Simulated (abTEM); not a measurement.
# ZnNi₃C seen along [001] in a scanning transmission electron microscope

ZnNi₃C, cubic, space group Pm3̄m (No. 221); a = 3.784 Å. Multislice simulation (abTEM) with 300 keV electrons focused to a probe of 25 mrad half-angle, through 15 Å of crystal along [001], averaged over 2 snapshots of vibrating atoms. The potential is that of free atoms plus the change by bonding from a density by PBE in GPAW (a 550 eV cutoff and 6 × 6 × 6 k-points). The annular bright-field detector collects from 12 to 25 mrad. Symbols in the lower left quarter mark the atom columns.

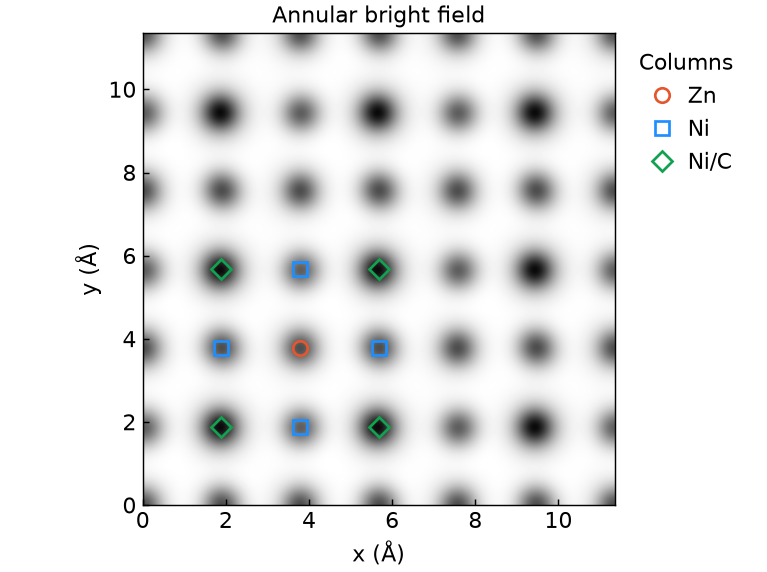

In the annular bright field atoms are dark: the Ni/C column lies about 17 % under the open gap, Zn about 12 % and Ni about 12 %. In the length of one repeat the Ni/C column holds two atoms and the Zn column one.

The run says nothing on whether this crystal structure is the stable one.

Cost of the run (abTEM, STEM image, ZnNi3C): 60 s of wall time on 1 thread of Arm Neoverse N1, shared host.
